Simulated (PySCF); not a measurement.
CO$_{2}$···NH$_{3}$···NH$_{3}$···NH$_{3}$ (SMILES O=C=O.N.N.N)

```yaml
atoms:
  - { symbol: O, position_ang: [-0.6504, -0.9797, -0.0626] }
  - { symbol: C, position_ang: [0.2328, -0.3523, 0.3516] }
  - { symbol: O, position_ang: [1.0900, 0.2842, 0.8045] }
  - { symbol: N, position_ang: [0.5225, 1.2587, -2.7452] }
  - { symbol: H, position_ang: [-0.4795, 1.1206, -2.8322] }
  - { symbol: H, position_ang: [0.9067, 0.4558, -2.2402] }
  - { symbol: H, position_ang: [0.6682, 2.0872, -2.1762] }
  - { symbol: N, position_ang: [2.6451, -0.0670, -4.5932] }
  - { symbol: H, position_ang: [2.3439, -0.4347, -5.4908] }
  - { symbol: H, position_ang: [1.9260, 0.5839, -4.2632] }
  - { symbol: H, position_ang: [3.4921, 0.4683, -4.7599] }
  - { symbol: N, position_ang: [2.0377, -1.3474, -1.8335] }
  - { symbol: H, position_ang: [2.3902, -1.1182, -2.7707] }
  - { symbol: H, position_ang: [2.8430, -1.4268, -1.2192] }
  - { symbol: H, position_ang: [1.6104, -2.2674, -1.8869] }
```

Geometry: PBE0-D3(BJ)/def2-SVPD.

All numbers below come from wB97M-D3(BJ)/def2-SVPD, SCF density, gas phase (PySCF).

### Predict the electron density and electron localisation function between the atoms.

N–H (1.03 Å): the density is about 2.8 e/Å³ at the midpoint; the ELF climbs to about 1 towards the hydrogen, as it does in any bond to H; an ordinary covalent bond to hydrogen.

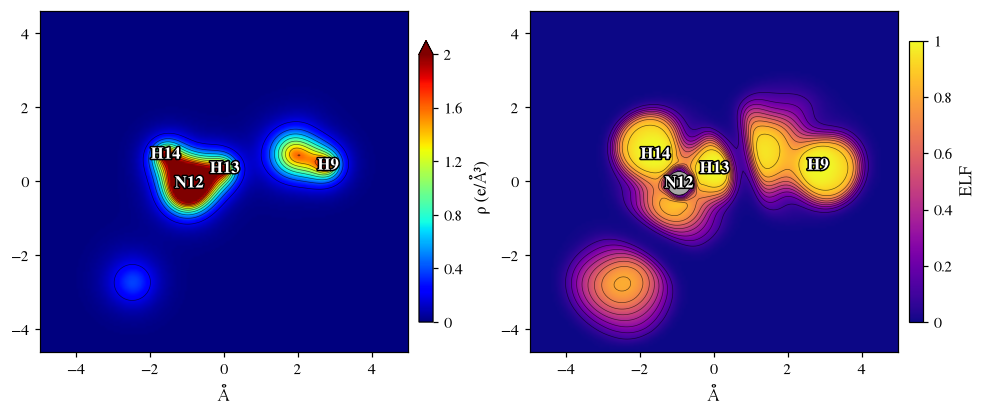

Computed electron density and electron localisation function on the plane of atoms H13, N12 and H14, in this order. Grey discs cover the atomic cores in the ELF map. 

The PySCF run behind this (15 atoms in its input) took 3.3 min on one thread of Arm Neoverse V1, with a peak memory of 0.82 GiB. The host was shared with other jobs, which can slow a run.
